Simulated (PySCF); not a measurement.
# Run report: C₂H₇NZn, geometry relaxation

System: C₂H₇NZn, SMILES C[CH2][Zn][NH2].
Method: PBE0-D3(BJ)/def2-SVPD geometry optimisation, gas phase (PySCF 2.14.0).

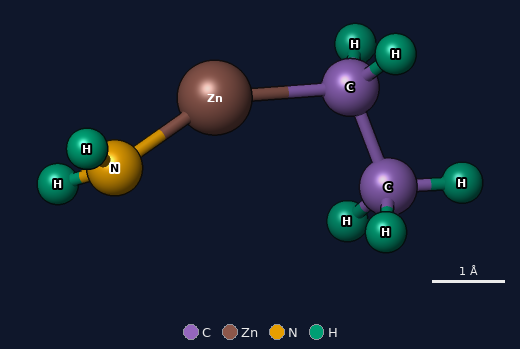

The input geometry (ball-and-stick view, seen at a tilt). Sticks mark near contacts. Bond lengths as drawn: C–C 1.53 Å, C–H 1.09 Å, C–Zn 2.03 Å, H–N 1.01 Å and N–Zn 1.87 Å.

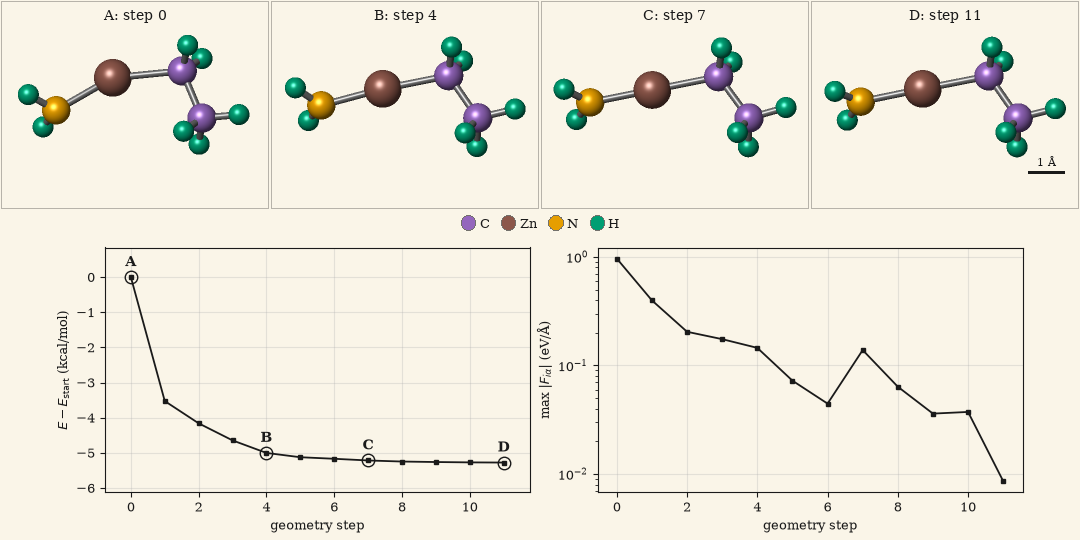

Frames of the relaxation (ball-and-stick view, seen at a tilt) above the curves, on which the letters mark them (steps are counted from 0).

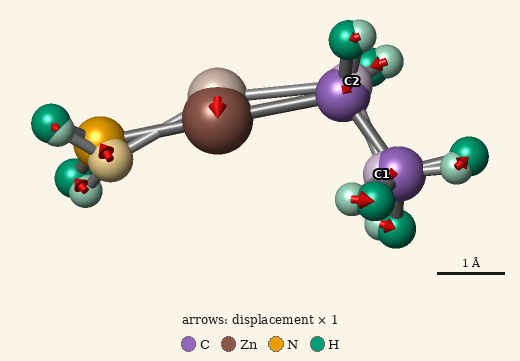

Start (faint) and end (solid) with the displacements as red arrows, at true length (ball-and-stick view, seen at a tilt). The two geometries are laid on each other by the best rigid fit. The atom that moves furthest after the best rigid fit is H6 (0.37 Å). By element the largest moves are H 0.37 Å, Zn 0.36 Å, N 0.35 Å, C 0.18 Å. Distances before and after: C2–Zn3 2.032 → 1.940 Å, Zn3–N4 1.867 → 1.821 Å, C1–H5 1.092 → 1.102 Å. Among the angles that change: C2–Zn3–N4 151.2° → 179.3°, C1–C2–Zn3 109.3° → 114.9°, Zn3–N4–H10 119.3° → 124.8°. The energy falls by 5.27 kcal/mol in 11 geometry steps. Largest force component: 0.96 eV/Å at the start, 0.0086 eV/Å at the end. (Atoms are counted from 1 in the order of the input.)

The input and output of the run follow.

**Input**
```
{"job": {"xc": "PBE0", "basis": "def2-SVPD", "d3": "d3bj", "grid": 2, "kind": "geom"}, "charge": 0, "multiplicity": 1}
C     -1.186902    -1.155851    -0.081927
C     -1.038583     0.153424     0.688254
Zn     0.792564     0.951028     0.313244
N      2.346414     1.069516    -0.715368
H     -2.182672    -1.575254     0.077547
H     -1.057817    -1.003972    -1.152273
H     -0.458623    -1.895164     0.247639
H     -1.198761    -0.037309     1.747697
H     -1.822106     0.841603     0.372345
H      3.214099     0.703230    -0.345888
H      2.592386     1.948749    -1.151270
```

The first line tells a small driver script what to run in PySCF; the rest is the geometry in Å.

Run as:
```bash
OMP_NUM_THREADS=1 python <driver script> task.json out
```

**The program's output**
```
step   0  E = -1913.82572370  max force = 0.018756
step   1  E = -1913.83134110  max force = 0.007727
step   2  E = -1913.83234999  max force = 0.003972
step   3  E = -1913.83312393  max force = 0.003398
step   4  E = -1913.83369288  max force = 0.002824
step   5  E = -1913.83388750  max force = 0.001409
step   6  E = -1913.83395763  max force = 0.000865
step   7  E = -1913.83403427  max force = 0.002695
step   8  E = -1913.83408266  max force = 0.001239
step   9  E = -1913.83410492  max force = 0.000700
step  10  E = -1913.83412118  max force = 0.000725
step  11  E = -1913.83412908  max force = 0.000168
optimisation converged
```

**Trajectory as extended XYZ (Å, eV, eV/Å), 12 frames, from step=0 to step=11**
```
11
Properties=species:S:1:pos:R:3:forces:R:3 step=0 energy=-52077.85054
C    -1.1869   -1.1559   -0.0819    0.0645   0.4266   0.2226
C    -1.0386    0.1534    0.6883    0.9645   0.2129  -0.2025
Zn    0.7926    0.9510    0.3132   -0.6331  -0.6972  -0.4434
N     2.3464    1.0695   -0.7154   -0.2808   0.1731   0.4231
H    -2.1827   -1.5753    0.0775   -0.2922  -0.2274  -0.0113
H    -1.0578   -1.0040   -1.1523    0.0599  -0.0713  -0.3790
H    -0.4586   -1.8952    0.2476    0.2245  -0.3164   0.0114
H    -1.1988   -0.0373    1.7477    0.0125   0.0820   0.4513
H    -1.8221    0.8416    0.3724   -0.1840   0.4010  -0.0569
H     3.2141    0.7032   -0.3459    0.1366  -0.2017   0.1323
H     2.5924    1.9487   -1.1513   -0.0724   0.2184  -0.1476
11
Properties=species:S:1:pos:R:3:forces:R:3 step=1 energy=-52078.00340
C    -1.2407   -1.1841   -0.0723   -0.0685   0.1371   0.1001
C    -0.9987    0.1436    0.6496    0.3973   0.0585  -0.1155
Zn    0.7896    0.8366    0.1667   -0.3355  -0.2705  -0.1283
N     2.3951    1.1199   -0.6984    0.0210   0.1803   0.2461
H    -2.2471   -1.5748    0.1430   -0.0440  -0.0810  -0.0248
H    -1.1602   -1.0764   -1.1620    0.0124  -0.0570  -0.0711
H    -0.5211   -1.9533    0.2377    0.0348  -0.0755  -0.0339
H    -1.1079    0.0005    1.7337    0.0624   0.0779   0.0862
H    -1.7713    0.8696    0.3569    0.0076   0.1129   0.0009
H     3.2542    0.7815   -0.2758   -0.0144  -0.0937   0.0047
H     2.6081    2.0368   -1.0792   -0.0731   0.0111  -0.0643
11
Properties=species:S:1:pos:R:3:forces:R:3 step=2 energy=-52078.03085
C    -1.2532   -1.1920   -0.0728   -0.0860   0.0828   0.0935
C    -0.9780    0.1412    0.6334    0.0710  -0.0473  -0.0343
Zn    0.7810    0.8126    0.1438   -0.0090  -0.1356  -0.1869
N     2.3952    1.1363   -0.6764    0.0440   0.1630   0.2043
H    -2.2611   -1.5757    0.1571    0.0030  -0.0161  -0.0073
H    -1.1876   -1.1031   -1.1672    0.0081  -0.0033  -0.0069
H    -0.5392   -1.9731    0.2274    0.0112  -0.0054  -0.0106
H    -1.0654    0.0221    1.7244    0.0124   0.0116   0.0162
H    -1.7381    0.8864    0.3488   -0.0059   0.0170   0.0007
H     3.2523    0.7919   -0.2532   -0.0331  -0.0139  -0.0451
H     2.5942    2.0534   -1.0652   -0.0157  -0.0527  -0.0236
11
Properties=species:S:1:pos:R:3:forces:R:3 step=3 energy=-52078.05191
C    -1.2902   -1.2081   -0.0667   -0.0473  -0.0416   0.0107
C    -0.9519    0.1267    0.6027   -0.1519  -0.0415   0.0524
Zn    0.7907    0.7731    0.0905    0.1747  -0.0283  -0.1674
N     2.4212    1.1765   -0.6424    0.0027   0.1006   0.1406
H    -2.2997   -1.5680    0.1971    0.0263   0.0347   0.0109
H    -1.2547   -1.1442   -1.1655   -0.0038   0.0217   0.0291
H    -0.5871   -2.0058    0.2202   -0.0103   0.0317   0.0049
H    -1.0081    0.0360    1.7002   -0.0129  -0.0166  -0.0216
H    -1.6981    0.8928    0.3300   -0.0041  -0.0331   0.0082
H     3.2769    0.8311   -0.2209   -0.0065   0.0261  -0.0574
H     2.6010    2.0901   -1.0451    0.0330  -0.0538  -0.0104
11
Properties=species:S:1:pos:R:3:forces:R:3 step=4 energy=-52078.06739
C    -1.3401   -1.2297   -0.0572   -0.0020  -0.1020  -0.0467
C    -0.9260    0.1037    0.5645   -0.1452   0.0059   0.0522
Zn    0.8173    0.7294    0.0214    0.1219   0.0020  -0.0678
N     2.4603    1.2315   -0.5998   -0.0357   0.0482   0.0872
H    -2.3494   -1.5490    0.2549    0.0256   0.0478   0.0177
H    -1.3474   -1.1927   -1.1581   -0.0080   0.0343   0.0355
H    -0.6540   -2.0471    0.2161   -0.0126   0.0424   0.0163
H    -0.9466    0.0409    1.6661   -0.0119  -0.0280  -0.0299
H    -1.6574    0.8900    0.3061    0.0029  -0.0433   0.0024
H     3.3188    0.8886   -0.1864    0.0189   0.0235  -0.0483
H     2.6245    2.1345   -1.0275    0.0460  -0.0309  -0.0185
11
Properties=species:S:1:pos:R:3:forces:R:3 step=5 energy=-52078.07269
C    -1.3658   -1.2436   -0.0539    0.0146  -0.0724  -0.0458
C    -0.9150    0.0874    0.5428   -0.0469   0.0393   0.0253
Zn    0.8339    0.7095   -0.0126    0.0373  -0.0001  -0.0033
N     2.4801    1.2703   -0.5658   -0.0374   0.0228   0.0590
H    -2.3727   -1.5353    0.2882    0.0086   0.0191   0.0089
H    -1.3991   -1.2157   -1.1538   -0.0069   0.0174   0.0149
H    -0.6885   -2.0690    0.2143   -0.0052   0.0191   0.0102
H    -0.9187    0.0334    1.6448   -0.0038  -0.0135  -0.0101
H    -1.6410    0.8803    0.2919    0.0027  -0.0165   0.0000
H     3.3451    0.9262   -0.1693    0.0145   0.0013  -0.0321
H     2.6418    2.1564   -1.0265    0.0226  -0.0165  -0.0269
11
Properties=species:S:1:pos:R:3:forces:R:3 step=6 energy=-52078.07460
C    -1.3700   -1.2477   -0.0543    0.0164  -0.0157  -0.0194
C    -0.9150    0.0834    0.5399    0.0091   0.0321   0.0054
Zn    0.8373    0.7085   -0.0149   -0.0046  -0.0073   0.0131
N     2.4834    1.2861   -0.5479   -0.0182   0.0231   0.0445
H    -2.3755   -1.5330    0.2959   -0.0031  -0.0032   0.0016
H    -1.4105   -1.2176   -1.1533   -0.0038   0.0013  -0.0013
H    -0.6930   -2.0727    0.2130    0.0008  -0.0008   0.0015
H    -0.9165    0.0276    1.6416   -0.0009  -0.0029   0.0014
H    -1.6418    0.8756    0.2910    0.0006   0.0005  -0.0005
H     3.3538    0.9364   -0.1694    0.0028  -0.0126  -0.0201
H     2.6481    2.1534   -1.0416    0.0008  -0.0145  -0.0261
11
Properties=species:S:1:pos:R:3:forces:R:3 step=7 energy=-52078.07668
C    -1.3686   -1.2496   -0.0559    0.0132   0.0623   0.0207
C    -0.9186    0.0820    0.5437    0.0600   0.0069  -0.0148
Zn    0.8367    0.7139   -0.0054   -0.0510  -0.0195   0.0226
N     2.4814    1.3072   -0.5181    0.0815   0.1386  -0.0634
H    -2.3718   -1.5357    0.2987   -0.0132  -0.0266  -0.0072
H    -1.4139   -1.2117   -1.1539    0.0021  -0.0185  -0.0178
H    -0.6876   -2.0713    0.2088    0.0074  -0.0229  -0.0108
H    -0.9215    0.0194    1.6447    0.0001   0.0089   0.0120
H    -1.6488    0.8709    0.2968   -0.0019   0.0183   0.0001
H     3.3611    0.9426   -0.1760   -0.0401  -0.0213  -0.0031
H     2.6518    2.1323   -1.0832   -0.0581  -0.1262   0.0617
11
Properties=species:S:1:pos:R:3:forces:R:3 step=8 energy=-52078.07800
C    -1.3641   -1.2478   -0.0563    0.0103   0.0637   0.0252
C    -0.9198    0.0841    0.5479    0.0474  -0.0016  -0.0073
Zn    0.8336    0.7189    0.0021   -0.0458  -0.0142   0.0060
N     2.4769    1.3137   -0.5109    0.0421   0.0419  -0.0110
H    -2.3665   -1.5398    0.2963   -0.0113  -0.0227  -0.0063
H    -1.4087   -1.2069   -1.1541    0.0030  -0.0150  -0.0171
H    -0.6800   -2.0676    0.2061    0.0078  -0.0204  -0.0089
H    -0.9238    0.0196    1.6488   -0.0054   0.0040   0.0104
H    -1.6511    0.8720    0.3014   -0.0045   0.0142   0.0000
H     3.3548    0.9364   -0.1803   -0.0098  -0.0160   0.0018
H     2.6488    2.1174   -1.1010   -0.0338  -0.0338   0.0072
11
Properties=species:S:1:pos:R:3:forces:R:3 step=9 energy=-52078.07861
C    -1.3562   -1.2426   -0.0561   -0.0001   0.0220   0.0077
C    -0.9234    0.0893    0.5559    0.0098   0.0008   0.0076
Zn    0.8280    0.7231    0.0130    0.0072  -0.0056  -0.0073
N     2.4717    1.3055   -0.5144    0.0056  -0.0102   0.0329
H    -2.3591   -1.5457    0.2866   -0.0021  -0.0062  -0.0014
H    -1.3931   -1.1992   -1.1547    0.0024  -0.0051  -0.0042
H    -0.6686   -2.0603    0.2059    0.0027  -0.0050  -0.0041
H    -0.9332    0.0224    1.6568   -0.0036  -0.0025   0.0022
H    -1.6560    0.8758    0.3075   -0.0025   0.0016  -0.0017
H     3.3517    0.9274   -0.1905   -0.0107  -0.0165   0.0043
H     2.6382    2.1044   -1.1098   -0.0087   0.0267  -0.0360
11
Properties=species:S:1:pos:R:3:forces:R:3 step=10 energy=-52078.07905
C    -1.3475   -1.2384   -0.0552   -0.0043   0.0013   0.0003
C    -0.9252    0.0928    0.5653   -0.0038  -0.0013   0.0172
Zn    0.8232    0.7316    0.0230   -0.0230   0.0083  -0.0169
N     2.4633    1.3216   -0.5012   -0.0083  -0.0373   0.0284
H    -2.3480   -1.5536    0.2841    0.0012   0.0018   0.0006
H    -1.3838   -1.1886   -1.1537    0.0018  -0.0012   0.0009
H    -0.6531   -2.0525    0.2009   -0.0003  -0.0003  -0.0011
H    -0.9373    0.0211    1.6659   -0.0031  -0.0052  -0.0013
H    -1.6614    0.8765    0.3184    0.0000  -0.0005  -0.0013
H     3.3363    0.9139   -0.1961    0.0308   0.0184  -0.0109
H     2.6335    2.0757   -1.1514    0.0090   0.0159  -0.0158
11
Properties=species:S:1:pos:R:3:forces:R:3 step=11 energy=-52078.07927
C    -1.3483   -1.2385   -0.0547   -0.0029   0.0052   0.0026
C    -0.9261    0.0928    0.5662    0.0008  -0.0025   0.0050
Zn    0.8234    0.7302    0.0232   -0.0021  -0.0010  -0.0075
N     2.4651    1.3153   -0.5050    0.0079  -0.0038   0.0066
H    -2.3496   -1.5525    0.2832    0.0001   0.0000   0.0004
H    -1.3826   -1.1891   -1.1532    0.0011  -0.0012  -0.0005
H    -0.6550   -2.0530    0.2030    0.0006  -0.0014  -0.0006
H    -0.9396    0.0209    1.6666    0.0002  -0.0017  -0.0007
H    -1.6620    0.8763    0.3178    0.0002   0.0014   0.0009
H     3.3440    0.9194   -0.2003   -0.0005   0.0000   0.0026
H     2.6307    2.0783   -1.1468   -0.0054   0.0050  -0.0086
```

**Key numbers**

```tsv
quantity	value
outcome	converged
total energy	−1913.834129 hartree
dipole moment	0.09 D
point group	C1
hardware	1 CPU thread, shared host
wall time	2.9 min
peak memory	0.69 GiB
```

Hardware used: one thread of Arm Neoverse N1. The machine was shared with other jobs.
